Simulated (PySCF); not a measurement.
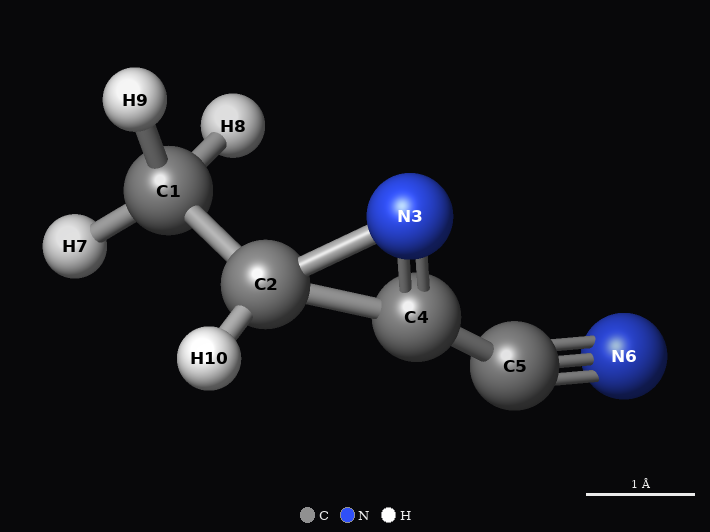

Atoms carry their numbers in the input. Geometry: a distorted geometry made from a computed GFN2-xTB structure, not a minimum.

Give these bond angles: C2–C1–H7, C2–C1–H8, C2–C1–H9, C1–C2–N3, C1–C2–C4, C1–C2–H10, N3–C2–C4, N3–C2–H10, C4–C2–H10, C2–N3–C4, C2–C4–N3, C2–C4–C5, N3–C4–C5, C4–C5–N6.

```tsv
angle	degrees
C2–C1–H7	119.7
C2–C1–H8	114.3
C2–C1–H9	95.6
C1–C2–N3	116.1
C1–C2–C4	113.4
C1–C2–H10	114.5
N3–C2–C4	53.1
N3–C2–H10	123.6
C4–C2–H10	122.3
C2–N3–C4	63.5
C2–C4–N3	63.4
C2–C4–C5	156.3
N3–C4–C5	138.2
C4–C5–N6	155.5
```

Cost: the PBE0/pcSseg-1 NMR shielding run behind this (10 atoms in its input) took 8.1 s (wall time) on one thread (processor not recorded).
